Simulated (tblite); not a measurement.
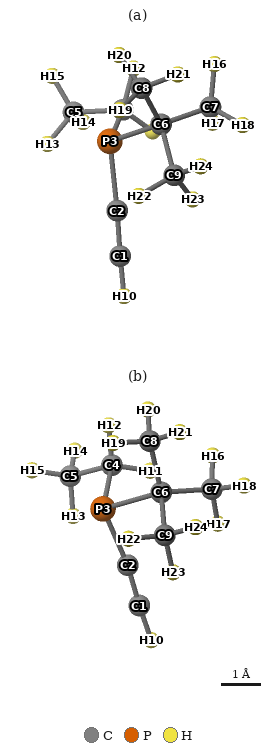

The structure of C₈H₁₅P before (top) and after (bottom) a relaxation, at one scale.

The picture is a ball-and-stick view, seen from a free direction.

Computed with GFN2-xTB geometry optimisation, gas phase in tblite 0.8.0. 

> Summarise the run.

H15 moves most after the best rigid fit: 1.15 Å. Largest moves by element: H 1.15 Å, C 0.78 Å, P 0.30 Å. Near-neighbour distances that change, for instance: C2–P3 1.839 → 1.767 Å, C5–H14 1.140 → 1.089 Å, C8–H19 1.126 → 1.089 Å, C6–C8 1.501 → 1.528 Å. Bond angles that change, for instance: C4–P3–C6 111.1° → 102.2°, C2–P3–C6 106.3° → 98.3°, C2–P3–C4 104.1° → 96.5°. Among other motions, groups turn about C4–C5 by about 40°, P3–C6 by about 35°, C6–C7 by about 25°. The energy falls by 24.9 kcal/mol in 168 geometry steps.

Time and hardware: the GFN2-xTB geometry optimisation behind this (24 atoms in its input) took 1.6 s of wall time on one thread of Arm Neoverse V1, with a peak memory of 0.18 GiB. The host was shared with other jobs, which can slow a run.
